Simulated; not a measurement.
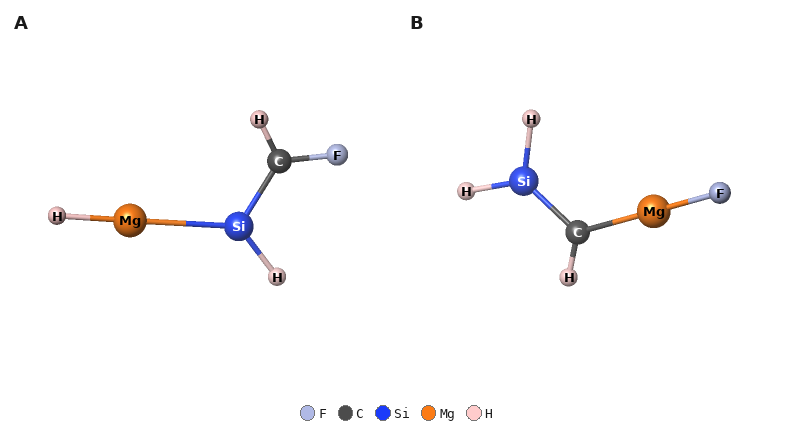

2 stationary structures of one formula. Geometries: PBE-D4/def2-SVP. Electronic energies: PBE-D4/def2-SVP, without zero-point energy. No frequency run is at hand to confirm each as a minimum. Each is one conformer, not always the lowest.

**Which is lowest in energy, and by how much?**

B is lowest (Cs); A lies 2.340 eV above it (Cs).

Run times: of two timed runs behind this (inputs of 7 atoms), the shorter took 15 s of wall time and the longer 69 s, on 2 threads of Intel Xeon Platinum 8259CL. The hosts were shared with other jobs. The program was a development build.
